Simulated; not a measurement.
# SnC2: one candidate of a structure search, part 3 of 4

The task: take a trial cell of SnC2 to zero force and stress.

DFT PBE, scalar-relativistic, plane waves, PAW.

## 4. Final relaxation

The end of the coarse run is made exact in the group found at a tolerance of 0.06 Å and reduced to its primitive cell.

Input file input.yaml:

```yaml
crystal:
  lattice:
    - [-2.1016067954, 2.1016067954, 6.1192996608]
    - [2.1016067954, -2.1016067954, 6.1192996608]
    - [2.1016067954, 2.1016067954, -6.1192996608]
  atoms:
    - { symbol: Sn, position: [0.0, 0.0, 0.0] }
    - { symbol: Sn, position: [0.75, 0.25, 0.5] }
    - { symbol: C, position: [0.8236259589, 0.8236259589, 0.0] }
    - { symbol: C, position: [0.5736259589, 0.0736259589, 0.5] }
    - { symbol: C, position: [0.9263740411, 0.4263740411, 0.5] }
    - { symbol: C, position: [0.1763740411, 0.1763740411, 0.0] }
basis:
  ecutwfc: 420
kpoints:
  mp_grid: { grid: [12, 12, 12] }
hamiltonian:
  xc: pbe
scf:
  occupations: { method: gaussian, width: 0.1 }
output:
  forces: true
  stress: true
  eigenvalues: true
  write_density: true
  write_potential: true
  elf: true
  volumetric_format: npy
relax:
  adjacent_minimum: "off"
  f_tol: 0.01
  max_steps: 80
  cell: { stress_tol: 0.05 }
```

Command:

```sh
$ dft run input.yaml --threads 1 --pin off --max-ram 2560MiB --backend cpu --events-out ev --progress --plain --runs-dir out
```

Standard output:

```text
Warning: RAYON_NUM_THREADS=1 ignored (pool sized by the plan → 1); use --threads N
Engine: dft, aarch64-unknown-linux-gnu
Pseudopotentials: kind: paw
Pseudopotential: Sn, paw, valence charge 14, recommended cutoff 420 eV (normal), Sn.paw
Pseudopotential: C, paw, valence charge 4, recommended cutoff 420 eV (normal), C.paw
Functional definition: PBE
  parameter kappa = 0.804
  parameter beta = 0.06672455060314922
  exchange = pbe_x(kappa = kappa, mu = beta*pi^2/3)
  correlation = pbe_c(beta = beta)
Crystal: 6 atoms, lattice volume = 108.110 Å³
Basis set: ecut = 420 eV, 2105 PW (Γ), exchange–correlation on 96×96×96 points (8 copies of the dense FFT grid, shifted against one another)
Bands: 28, of which v1, the nominal top of the filled ones, is band 22 counted from 1 (21 counted from 0)
Symmetry: 16 space group operations
Space group: I41/amd (ITA 141), of the structure as read, at distance tolerance 4.8e-5 Å
k-points: 163 of 1728
Non-local potential: Sn, projectors of the file, l = 0: 2, l = 1: 2, l = 2: 2, l = 3: 2
Non-local potential: C, projectors of the file, l = 0: 2, l = 1: 2, l = 2: 1
PAW form: soft (Blöchl's): semilocal exchange-correlation on the pseudo side does not see the compensation charge
PAW one-centre angular grid: Sn, 590 points (default); XC on 64 Gauss nodes
PAW one-centre angular grid: C, 110 points (default); XC on 64 Gauss nodes
Initial density: superposition of atomic densities (neutral atoms: chi_scale 0, normalization atom), corrected by the library's trained network
Initial wavefunctions: pseudopotential atomic-orbital guess
Functional: x = pbe(κ = 0.804, μ = 0.2195149727645171), c = pbe(β = 0.06672455060314922)
SCF iter   1: F=—  HF=-13035.331950 eV  |F-HF|=—  |Δ(HF+E_count)|=         —  Δρ=6.93e-3  dr2=3.97e-2  ethr=1.77e-3  ⟨swp⟩=6.1  Hψ=21175  notcnv=0
preconditioner: auto → LDOS  [metal: Δε(μ)=0.012 eV  Ē_g=14.683 eV  σ=0.100 eV  W_gap=0.07  n_scr=24 (ndim 8)  ℏωp=23.7 eV  f_vac=0.092  D(μ)=2.86/eV (n_scr^D=24)  β→1.0]
SCF iter   2: F=—  HF=-13035.322992 eV  |F-HF|=—  |Δ(HF+E_count)|=   8.96e-3  Δρ=2.00e-3  dr2=3.03e-3  ethr=9.03e-5  ⟨swp⟩=2.0  Hψ=7827  notcnv=0  defer=37
SCF iter   3: F=—  HF=-13035.322558 eV  |F-HF|=—  |Δ(HF+E_count)|=   4.34e-4  Δρ=4.34e-4  dr2=1.63e-4  ethr=6.89e-6  ⟨swp⟩=2.0  Hψ=6343  notcnv=0  defer=37
SCF iter   4: F=—  HF=-13035.322557 eV  |F-HF|=—  |Δ(HF+E_count)|=   9.94e-7  Δρ=7.51e-5  dr2=5.28e-6  ethr=3.70e-7  ⟨swp⟩=2.0  Hψ=6214  notcnv=0  defer=37
SCF iter   5: F=—  HF=-13035.322594 eV  |F-HF|=—  |Δ(HF+E_count)|=   3.77e-5  Δρ=1.81e-5  dr2=3.85e-7  ethr=1.20e-8  ⟨swp⟩=2.1  Hψ=6482  notcnv=0  defer=37
SCF iter   6: F=-13035.322595 eV  HF=-13035.322595 eV  |F-HF|=3.67e-9  |Δ(HF+E_count)|=   1.97e-7  Δρ=3.96e-6  dr2=1.80e-8  ethr=2.27e-10  ⟨swp⟩=14.3  Hψ=35929  notcnv=0
SCF 1 converged in 6 iterations: F = -13035.322595 eV  dr2 = 1.80e-8
relax step   1: F+E_penalty+E_count = -13035.32259454 eV  Δ(F+E_penalty+E_count) = +0.000e0 eV  max|allowed force component| = 1.379e-1 eV/Å  Δτ_max = 0.0000 Å  P = -0.319 GPa  Ω = 108.110 Å³  (6 SCF iters, dr2 threshold 1.00e-7 eV, accepted)
[... from here on, the SCF cycles and remarks between the steps are left out, and one step in 2 is shown ...]
relax step   2: F+E_penalty+E_count = -13035.34083227 eV  Δ(F+E_penalty+E_count) = -1.824e-2 eV  max|allowed force component| = 1.610e-1 eV/Å  Δτ_max = 0.0268 Å  P = -0.391 GPa  Ω = 107.769 Å³  energy of the carried Pulay correction = +5.235e-4 eV  (5 SCF iters, dr2 threshold 6.00e-7 eV, accepted)
relax step   4: F+E_penalty+E_count = -13035.36960585 eV  Δ(F+E_penalty+E_count) = -2.877e-2 eV  max|allowed force component| = 1.116e-1 eV/Å  Δτ_max = 0.0543 Å  P = -0.234 GPa  Ω = 106.796 Å³  energy of the carried Pulay correction = +2.030e-3 eV  (8 SCF iters, accepted)
relax step   6: F+E_penalty+E_count = -13035.38143431 eV  Δ(F+E_penalty+E_count) = -3.217e-3 eV  max|allowed force component| = 4.686e-2 eV/Å  Δτ_max = 0.0244 Å  P = +0.670 GPa  Ω = 105.048 Å³  energy of the carried Pulay correction = +4.771e-3 eV  (5 SCF iters, dr2 threshold 1.81e-7 eV, accepted)
relax step   8: F+E_penalty+E_count = -13035.38262004 eV  Δ(F+E_penalty+E_count) = -3.451e-4 eV  max|allowed force component| = 3.957e-3 eV/Å  Δτ_max = 0.0036 Å  P = -0.007 GPa  Ω = 105.582 Å³  energy of the carried Pulay correction = +3.929e-3 eV  (4 SCF iters, dr2 threshold 2.87e-7 eV, accepted)
relax step  10: F+E_penalty+E_count = -13035.38480941 eV  Δ(F+E_penalty+E_count) = -1.497e-3 eV  max|allowed force component| = 3.146e-3 eV/Å  Δτ_max = 0.0000 Å  P = +0.016 GPa  Ω = 105.225 Å³  stress off target by 1.93e-1 GPa  SCF on the basis re-selected at this cell (its energy is not comparable with the rows above)  (5 SCF iters)
relax step  12: F+E_penalty+E_count = -13035.40078281 eV  Δ(F+E_penalty+E_count) = -1.296e-2 eV  max|allowed force component| = 1.554e-1 eV/Å  Δτ_max = 0.0362 Å  P = +0.261 GPa  Ω = 102.814 Å³  energy of the carried Pulay correction = +3.329e-3 eV  (6 SCF iters, dr2 threshold 7.74e-8 eV, accepted)
relax step  14: F+E_penalty+E_count = -13035.84472930 eV  Δ(F+E_penalty+E_count) = -2.673e-1 eV  max|allowed force component| = 7.575e-2 eV/Å  Δτ_max = 0.0517 Å  P = +2.829 GPa  Ω = 95.667 Å³  energy of the carried Pulay correction = +1.365e-2 eV  (6 SCF iters, dr2 threshold 6.00e-7 eV, accepted)
relax step  16: F+E_penalty+E_count = -13036.80894275 eV  Δ(F+E_penalty+E_count) = -5.258e-1 eV  max|allowed force component| = 2.655e-1 eV/Å  Δτ_max = 0.0216 Å  P = +3.804 GPa  Ω = 88.436 Å³  energy of the carried Pulay correction = +2.505e-2 eV  (6 SCF iters, dr2 threshold 6.00e-7 eV, accepted)
relax step  18: F+E_penalty+E_count = -13038.06293063 eV  Δ(F+E_penalty+E_count) = -7.420e-1 eV  max|allowed force component| = 3.092e-2 eV/Å  Δτ_max = 0.0424 Å  P = +1.683 GPa  Ω = 84.112 Å³  energy of the carried Pulay correction = +3.169e-2 eV  (7 SCF iters, dr2 threshold 6.00e-7 eV, accepted)
relax step  20: F+E_penalty+E_count = -13041.65011724 eV  Δ(F+E_penalty+E_count) = -2.116e0 eV  max|allowed force component| = 7.514e-1 eV/Å  Δτ_max = 0.0551 Å  P = +9.347 GPa  Ω = 71.050 Å³  energy of the carried Pulay correction = +5.760e-2 eV  (7 SCF iters, dr2 threshold 6.00e-7 eV, accepted)
relax step  22: F+E_penalty+E_count = -13043.30644081 eV  Δ(F+E_penalty+E_count) = -9.259e-1 eV  max|allowed force component| = 4.904e-1 eV/Å  Δτ_max = 0.1091 Å  P = -2.953 GPa  Ω = 73.810 Å³  energy of the carried Pulay correction = +4.964e-2 eV  (6 SCF iters, dr2 threshold 6.00e-7 eV, accepted)
relax step  24: F+E_penalty+E_count = -13043.33548938 eV  Δ(F+E_penalty+E_count) = -1.336e-4 eV  max|allowed force component| = 1.058e-1 eV/Å  Δτ_max = 0.0035 Å  P = -0.639 GPa  Ω = 72.950 Å³  energy of the carried Pulay correction = +5.163e-2 eV  (6 SCF iters, dr2 threshold 6.00e-7 eV, rejected (line search))
relax step  26: F+E_penalty+E_count = -13043.33668712 eV  Δ(F+E_penalty+E_count) = +9.258e-4 eV  max|allowed force component| = 1.958e-2 eV/Å  Δτ_max = 0.0009 Å  P = -0.587 GPa  Ω = 72.976 Å³  energy of the carried Pulay correction = +5.159e-2 eV  (6 SCF iters, dr2 threshold 6.00e-7 eV, rejected (line search))
relax step  28: F+E_penalty+E_count = -13044.49298167 eV  Δ(F+E_penalty+E_count) = -1.155e0 eV  max|allowed force component| = 2.049e-1 eV/Å  Δτ_max = 0.0000 Å  P = +11.352 GPa  Ω = 72.853 Å³  stress off target by 3.35e1 GPa  SCF on the basis re-selected at this cell (its energy is not comparable with the rows above)  (8 SCF iters)
relax step  30: F+E_penalty+E_count = -13044.76335491 eV  Δ(F+E_penalty+E_count) = -1.546e-1 eV  max|allowed force component| = 1.921e-1 eV/Å  Δτ_max = 0.0016 Å  P = +9.055 GPa  Ω = 73.918 Å³  energy of the carried Pulay correction = -2.968e-3 eV  (6 SCF iters, dr2 threshold 6.00e-7 eV, accepted)
relax step  32: F+E_penalty+E_count = -13045.18715149 eV  Δ(F+E_penalty+E_count) = -2.224e-1 eV  max|allowed force component| = 1.109e-1 eV/Å  Δτ_max = 0.0054 Å  P = +5.152 GPa  Ω = 76.362 Å³  energy of the carried Pulay correction = -9.634e-3 eV  (6 SCF iters, dr2 threshold 6.00e-7 eV, accepted)
relax step  34: F+E_penalty+E_count = -13045.31412875 eV  Δ(F+E_penalty+E_count) = +1.613e-2 eV  max|allowed force component| = 2.276e-1 eV/Å  Δτ_max = 0.0246 Å  P = -4.274 GPa  Ω = 82.860 Å³  energy of the carried Pulay correction = -2.485e-2 eV  (7 SCF iters, dr2 threshold 6.00e-7 eV, rejected (line search))
relax step  36: F+E_penalty+E_count = -13045.37698494 eV  Δ(F+E_penalty+E_count) = -1.452e-2 eV  max|allowed force component| = 5.121e-2 eV/Å  Δτ_max = 0.0007 Å  P = +0.290 GPa  Ω = 80.493 Å³  energy of the carried Pulay correction = -2.015e-2 eV  (6 SCF iters, dr2 threshold 6.00e-7 eV, accepted)
relax step  38: F+E_penalty+E_count = -13045.37708508 eV  Δ(F+E_penalty+E_count) = -1.054e-4 eV  max|allowed force component| = 7.562e-5 eV/Å  Δτ_max = 0.0004 Å  P = -0.003 GPa  Ω = 80.846 Å³  energy of the carried Pulay correction = -2.099e-2 eV  (3 SCF iters, dr2 threshold 6.55e-8 eV, accepted)
relax step  40: F+E_penalty+E_count = -13045.42609640 eV  Δ(F+E_penalty+E_count) = -1.484e-3 eV  max|allowed force component| = 4.188e-3 eV/Å  Δτ_max = 0.0025 Å  P = +0.094 GPa  Ω = 81.383 Å³  energy of the carried Pulay correction = -9.117e-4 eV  (4 SCF iters, dr2 threshold 6.00e-7 eV, accepted)
relax step  42: F+E_penalty+E_count = -13045.42716999 eV  Δ(F+E_penalty+E_count) = -1.213e-3 eV  max|allowed force component| = 4.792e-4 eV/Å  Δτ_max = 0.0000 Å  P = +0.011 GPa  Ω = 81.517 Å³  stress off target by 2.56e-2 GPa  SCF on the basis re-selected at this cell (its energy is not comparable with the rows above)  (5 SCF iters)
[... 1 line left out ...]
SCF converged after 5 iterations
Free energy (F): -13045.427170 eV
Harris-Foulkes:  -13045.427170 eV  (|F-HF|=2.55e-11)
Internal energy: -13045.419538 eV  (E = F + TS)
E sigma→0 (E₀):  -13045.423354 eV
Entropy (-TS):   -0.007632 eV (-1.272 meV/atom)
Fermi energy:    10.367669 eV
--- Per-component energies (eV) ---
  E_band       = -137.781724
  E_kinetic    = 723.543805
  E_local      = -2152.775223  (includes V_loc(G=0)·N_el)
  E_nonlocal   = 42.780683
  E_hartree    = 1206.032628
  E_xc         = -953.520103
  E_vxc        = -425.483695  (∫ρ·V_xc dr)
  E_paw        = -8669.783870  (= ΣΔE_a)
  E_vpaw       = -737.912739  (= ΣTr[D̂ρ^β])
  E_aug_tail   = 0.000027  (compensation charges beyond the density's cutoff)
  E_ewald      = -3241.697485
  E_smearing   = -0.007632  (= −TS)
  E_closure    = 0.000000  (closes the sum)
  Σ components = -13045.427170   (vs F -13045.427170, Δ=0.00e0)
--- Forces (eV/Å), atoms counted from 1 ---
  atom   1  Sn    -0.00000000     0.00000000    -0.00000000
  atom   2  Sn     0.00000000     0.00000000     0.00000000
  atom   3  C      0.00000000     0.00000000     0.00047922
  atom   4  C     -0.00000000    -0.00000000     0.00047922
  atom   5  C     -0.00000000     0.00000000    -0.00047922
  atom   6  C     -0.00000000     0.00000000    -0.00047922
  max |Σ_I F_I| component: 2.60e-18 eV/Å
--- Stress (GPa, compression-positive) ---
        0.003531       0.000000      -0.000000
        0.000000       0.003531       0.000000
        0.000000       0.000000       0.025582
  P = ⅓ Tr σ = 0.0109 GPa (0.109 kbar)
--- Band table (eV; the first three rows and the last of 163) ---
[... 4 lines left out ...]
--- Relaxed structure (38 steps of the walk, 34 accepted, 4 SCFs on fresh bases) ---
  F+E_penalty+E_count = -13045.42716999 eV   max|allowed force component| = 4.792e-4 eV/Å   (the final SCF, on the basis selected at the relaxed cell)
  cell:  # Å, volume = 81.5171 Å³
    - [-1.366379563297881, 1.3663795632978815, 10.915556066649689]
    - [1.366379563297881, -1.3663795632978815, 10.915556066649689]
    - [1.366379563297881, 1.3663795632978815, -10.915556066649689]
  atoms:
    - { symbol: Sn, position: [-9.272288797504386e-19, -9.27228879750438e-19, -4.512943040917455e-33] }
    - { symbol: Sn, position: [0.7499999999999998, 0.25, 0.4999999999999999] }
    - { symbol: C, position: [0.8841508473095969, 0.8841508473095969, 6.175620224066013e-33] }
    - { symbol: C, position: [0.6341508473095971, 0.13415084730959723, 0.49999999999999994] }
    - { symbol: C, position: [0.865849152690403, 0.3658491526904028, 0.5000000000000001] }
    - { symbol: C, position: [0.11584915269040279, 0.11584915269040279, 6.809564294650739e-33] }
```

Wall time 23 min (1 thread of Arm Neoverse V1, shared host); peak memory 0.91 GiB.

Step by step:

| step | energy from step 1 (eV/cell) | largest force component (eV/Å) | pressure (GPa) | volume (Å³) |
| --- | --- | --- | --- | --- |
| 1 | 0.0000 | 0.1379 | -0.32 | 108.11 |
| 2 | -0.0182 | 0.1610 | -0.39 | 107.77 |
| 3 | 0.0087 | 0.6699 | 1.57 | 104.91 |
| 4 | -0.0470 | 0.1116 | -0.23 | 106.80 |
| 5 | -0.0556 | 0.0263 | -0.26 | 106.64 |
| 6 | -0.0588 | 0.0469 | 0.67 | 105.05 |
| 7 | -0.0597 | 0.0120 | 0.12 | 105.63 |
| 8 | -0.0600 | 0.0040 | -0.01 | 105.58 |
| 9 | -0.0607 | 0.0059 | 0.01 | 105.22 |
| 10 | -0.0622 | 0.0031 | 0.02 | 105.22 |
| 11 | -0.0652 | 0.0019 | -0.03 | 104.50 |
| 12 | -0.0782 | 0.1554 | 0.26 | 102.81 |
| 13 | -0.2549 | 0.1114 | 2.45 | 97.87 |
| 14 | -0.5221 | 0.0758 | 2.83 | 95.67 |
| 15 | -0.9605 | 0.2751 | 2.20 | 93.16 |
| 16 | -1.4863 | 0.2655 | 3.80 | 88.44 |
| 17 | -1.9984 | 0.0192 | 2.70 | 87.12 |
| 18 | -2.7403 | 0.0309 | 1.68 | 84.11 |
| 19 | -4.2111 | 0.4273 | -3.36 | 78.69 |
| 20 | -6.3275 | 0.7514 | 9.35 | 71.05 |
| 21 | -7.0579 | 1.1101 | 9.69 | 71.06 |
| 22 | -7.9838 | 0.4904 | -2.95 | 73.81 |
| 23 | -8.0128 | 0.0534 | -0.78 | 73.17 |
| 24 | -8.0129 | 0.1058 | -0.64 | 72.95 |
| 25 | -8.0150 | 0.0312 | 0.86 | 72.60 |
| 26 | -8.0141 | 0.0196 | -0.59 | 72.98 |
| 27 | -8.0151 | 0.0002 | 0.01 | 72.85 |
| 28 | -9.1704 | 0.2049 | 11.35 | 72.85 |
| 29 | -9.2861 | 0.1889 | 10.32 | 73.27 |
| 30 | -9.4408 | 0.1921 | 9.05 | 73.92 |
| 31 | -9.6421 | 0.1418 | 7.53 | 74.87 |
| 32 | -9.8646 | 0.1109 | 5.15 | 76.36 |
| 33 | -10.0077 | 0.1547 | 2.46 | 78.30 |
| 34 | -9.9915 | 0.2276 | -4.27 | 82.86 |
| 35 | -10.0399 | 0.0913 | 2.76 | 78.97 |
| 36 | -10.0544 | 0.0512 | 0.29 | 80.49 |
| 37 | -10.0544 | 0.0143 | -0.07 | 80.87 |
| 38 | -10.0545 | 0.0001 | 0.00 | 80.85 |
| 39 | -10.1020 | 0.0058 | 0.49 | 80.85 |
| 40 | -10.1035 | 0.0042 | 0.09 | 81.38 |
| 41 | -10.1034 | 0.0007 | 0.01 | 81.52 |
| 42 | -10.1046 | 0.0005 | 0.01 | 81.52 |

Step 1 is the start. Steps 10, 28, 39, 42 each repeat the geometry before them on a plane-wave basis chosen anew, so the energy can jump there without any move. Steps 3, 24, 26, 34 were tried and not accepted.

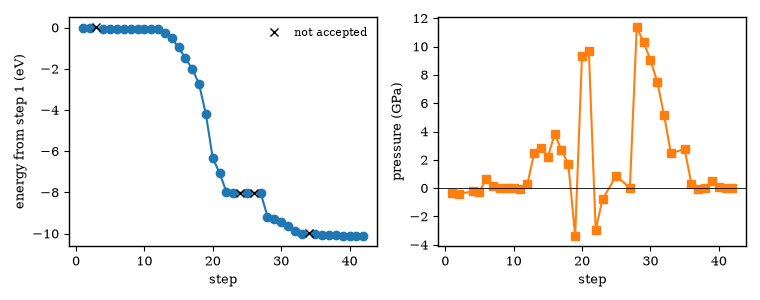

Energy and pressure along the relaxation.

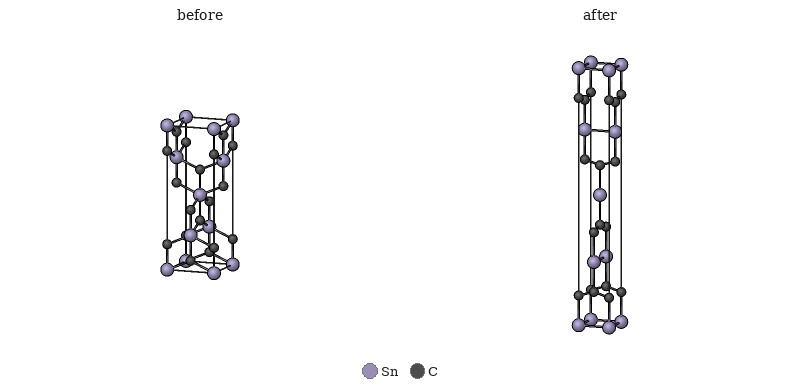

The structure before (left) and after (right) the relaxation, drawn at the same scale.

Lengths and angles in the start's conventional setting:

|  | before | after | change |
| --- | --- | --- | --- |
| a (Å) | 4.203 | 2.733 | -35.0 % |
| b (Å) | 4.203 | 2.733 | -35.0 % |
| c (Å) | 12.239 | 21.831 | +78.4 % |
| volume (Å³/atom) | 18.02 | 13.59 | -24.6 % |
| shortest distance (Å) | 2.159 | 1.424 | -34.0 % |
| space group (0.01 Å) | I4_1/amd | I4_1/amd | same |

Forces and stress were held to the start's 16 operations: a distortion of lower symmetry was not tested.

The maps below are laid out on this run's own conventional cell (a, b, c = 2.733, 2.733, 21.831 Å).

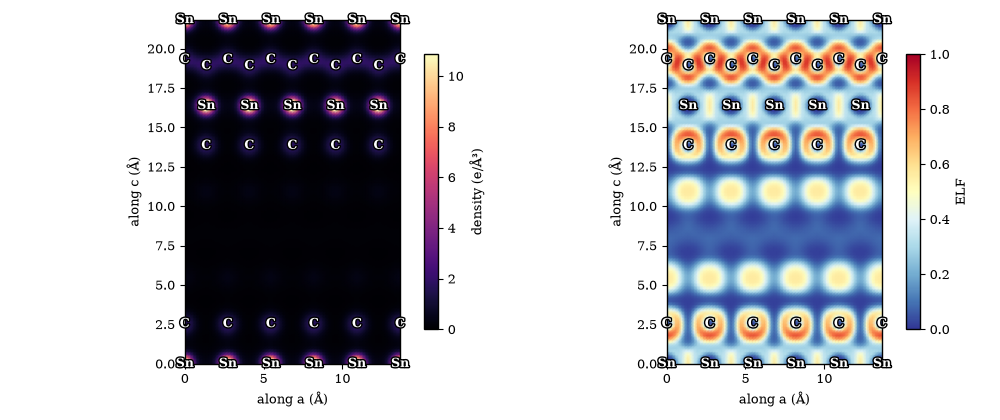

Density (left) and ELF (right) in a lattice plane of the grid's cell (edges 2.73 and 21.83 Å, at 0.000 of the third edge), which holds Sn and C. Only atoms in the plane are labelled; the density scale stops at 10.86 e/Å³. Both are smooth fields of the valence electrons: close to the nuclei they are not physical.

The highest ELF values outside the cores: 0.89 on the C–C line, 0.6 Å from C; 0.84 beside C, off the lines to its neighbours, 0.7 Å from C; 0.56 on the Sn–Sn line, 1.4 Å from Sn.

## 5. A further run, with the input changed

Input file input.yaml:

```yaml
crystal:
  lattice:
    - [-1.3663795633, 1.3663795633, 10.9155560666]
    - [1.3663795633, -1.3663795633, 10.9155560666]
    - [1.3663795633, 1.3663795633, -10.9155560666]
  atoms:
    - { symbol: Sn, position: [0.0, 0.0, 0.0] }
    - { symbol: Sn, position: [0.75, 0.25, 0.5] }
    - { symbol: C, position: [0.8841508473, 0.8841508473, 0.0] }
    - { symbol: C, position: [0.6341508473, 0.1341508473, 0.5] }
    - { symbol: C, position: [0.8658491527, 0.3658491527, 0.5] }
    - { symbol: C, position: [0.1158491527, 0.1158491527, 0.0] }
basis:
  ecutwfc: "120 eV"
kpoints:
  mp_grid: { grid: [12, 12, 12] }
hamiltonian:
  xc: pbe
scf:
  occupations: { method: gaussian, width: 0.1 }
  max_iter: 100
output:
  forces: true
  eigenvalues: true
  stress: true
```

Command:

```sh
$ dft run input.yaml --threads 1 --pin off --max-ram 2560MiB --backend cpu --events-out ev --progress --plain --runs-dir out
```

Standard output, shortened:

```text
Warning: basis.ecutwfc = 120 eV is below the records' recommended 420 eV, and the density's cutoff is lower with it unless basis.ecutrho_ratio is high enough to keep the records' density cutoff: compare with a run at a higher cutoff
Warning: RAYON_NUM_THREADS=1 ignored (pool sized by the plan → 1); use --threads N
[...]
Pseudopotentials: kind: paw
Pseudopotential: Sn, paw, valence charge 14, recommended cutoff 420 eV (normal), Sn.paw
Pseudopotential: C, paw, valence charge 4, recommended cutoff 420 eV (normal), C.paw
Functional definition: PBE
[...]
--- Forces (eV/Å), atoms counted from 1 ---
  atom   1  Sn     0.00000000     0.00000000     0.00000000
  atom   2  Sn     0.00000000     0.00000000     0.00000000
  atom   3  C     -0.00000000     0.00000000    -0.34472339
  atom   4  C      0.00000000     0.00000000    -0.34472339
  atom   5  C     -0.00000000     0.00000000     0.34472339
  atom   6  C      0.00000000    -0.00000000     0.34472339
[...]
--- Stress (GPa, compression-positive) ---
        3.708396      -0.000000       0.000000
       -0.000000       3.708396      -0.000000
        0.000000      -0.000000       9.379896
  P = ⅓ Tr σ = 5.5989 GPa (55.989 kbar)
--- Band table (eV; the first three rows and the last of 163) ---
[...]
```

It took 6.8 s on 1 thread of Arm Neoverse V1, shared host; peak memory 0.33 GiB.

## 6. Checking the result

The program finished normally, with warnings (cutoff below recommended). Its log warns: «basis.ecutwfc = 120 eV is below the records' recommended 420 eV ...»

In the input, basis.ecutwfc is 120 eV. The cutoff lies far under what these potentials need. The potentials' recommended cutoff is 420 eV.

To undo it: set basis.ecutwfc to 420.

| run | ending | energy change | pressure (GPa) | gap (eV) | force (eV/Å) | cycles | time |
| --- | --- | --- | --- | --- | --- | --- | --- |
| step 4 | converged | 0 | 0.0 | 0.00 | 0.00 | - | 23 min |
| altered | converged | +45.39 eV/atom | 5.6 | 0.00 | 0.34 | 10 | 6.8 s |

Changing the cutoff moves the energy by +45.39 eV/atom, and the pressure goes from 0.0 to 5.6 GPa and the largest force goes from 0.00 to 0.34 eV/Å. The lower cutoff gives the higher energy: the smaller basis describes the state less well. The log warns that the cutoff is under what these potentials recommend, so the shift is basis error.

[end of part 3 of 4]
